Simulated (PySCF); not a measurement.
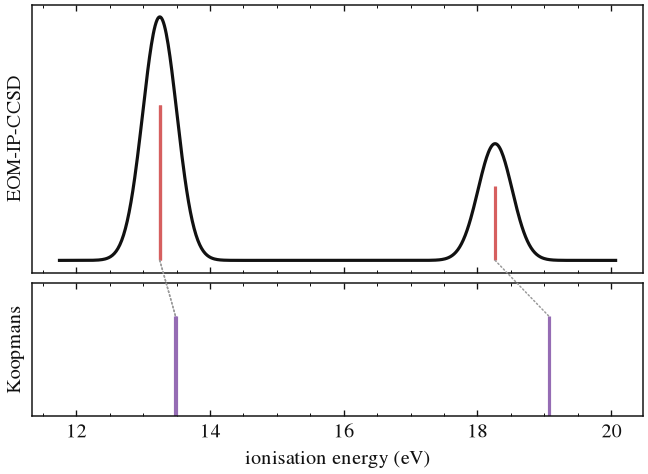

Valence photoelectron lines of BH₃ (boron trihydride), SMILES B: vertical EOM-IP-CCSD/aug-cc-pVTZ (frozen core, PySCF 2.14.0, at a PBE0-D3(BJ)/def2-SVP geometry (no frequency check); 3 lines, one for each of the 3 highest orbitals, so a line of a deeper orbital can be missing among them) above, Hartree-Fock orbital energies with the sign turned below, non-relativistic; dotted lines join each line to its leading orbital. Stick heights are one-hole weights (summed over degenerate lines), not cross-sections; Gaussian width 0.60 eV.

> Do correlation and relaxation change the order of the lines?

Not among these holes, which come in the order of the orbitals, HOMO, HOMO−1, HOMO−2.

> What is the first vertical ionisation energy, and how far is Koopmans' value off?

13.25 eV from the HOMO (with HOMO−1 within 0.05 eV); Koopmans gives 13.48 eV, 0.24 eV too high.

Timing: the PySCF run behind this (4 atoms in its input) took 2.1 min on one thread (processor not recorded).
